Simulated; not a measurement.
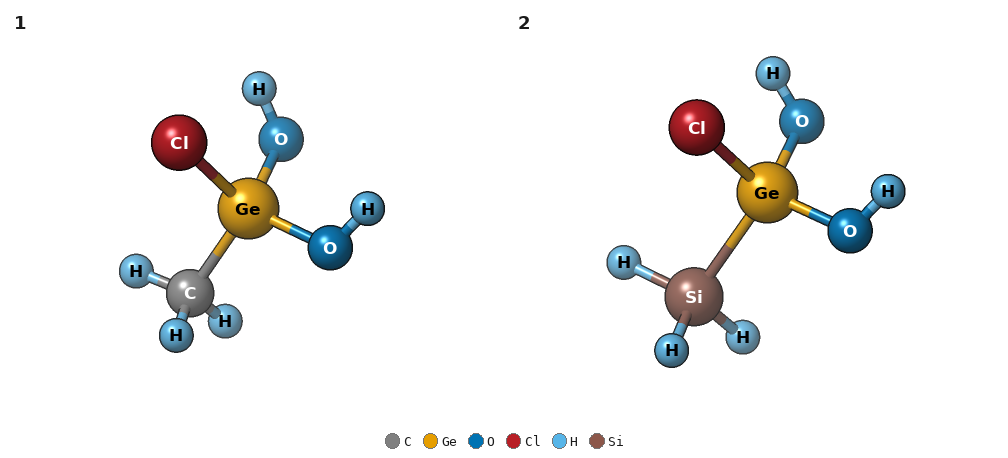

2 molecules with one skeleton, seen from the same side and at one scale. Each species is neutral and a spin singlet. Computed geometries: PBE0-D4/def2-TZVP optimisations, one conformation each. Properties computed with an electronic-structure code.

One atom differs, called X below: C in panel 1, Si in panel 2. Their formulas are CH5ClGeO2 (`[CH3][Ge]([OH])([OH])[Cl]`), ClGeH5O2Si (`[OH][Ge]([OH])([SiH3])[Cl]`).

**In which is the length of X–Ge larger (PBE0-D4/def2-TZVP)?**

In panel 2 (X = Si).

**In which is the mean length of X–H larger (PBE0-D4/def2-TZVP)?**

In panel 2 (X = Si).

Give the values. With PBE0-D4/def2-TZVP: length of X–Ge (Å), mean length of X–H (Å), mean angle Ge–X–H (°). With revPBE-D4/def2-TZVPP: HOMO energy (Kohn–Sham orbital) (eV), HOMO–LUMO gap (eV). With PBE-D4/def2-TZVPP: dipole moment (D).

```json
{"quantity": "length of X–Ge (Å)", "1 (C)": "1.920", "2 (Si)": "2.379", "2 − 1": "+0.459"}
{"quantity": "mean length of X–H (Å)", "1 (C)": "1.090", "2 (Si)": "1.483", "2 − 1": "+0.393"}
{"quantity": "mean angle Ge–X–H (°)", "1 (C)": "109.4", "2 (Si)": "108.2", "2 − 1": "−1.2"}
{"quantity": "HOMO energy (Kohn–Sham orbital) (eV)", "1 (C)": "−7.17", "2 (Si)": "−7.04", "2 − 1": "+0.13"}
{"quantity": "HOMO–LUMO gap (eV)", "1 (C)": "6.38", "2 (Si)": "5.80", "2 − 1": "−0.58"}
{"quantity": "dipole moment (D)", "1 (C)": "0.86", "2 (Si)": "1.07", "2 − 1": "+0.21"}
```

Wall time of the runs with 10 atoms in the input: revPBE-D4/def2-TZVPP single point (2 runs), 2.4 to 2.6 s each; PBE-D4/def2-TZVPP single point (2 runs), 2.9 to 3.1 s each; PBE0-D4/def2-TZVP relaxation (2 runs), 43 to 51 s each. They ran on 4 threads of Arm Neoverse V1 (where recorded). The times give a sense of scale, and aren't a controlled comparison. Some hosts were shared, and the program was a development build.
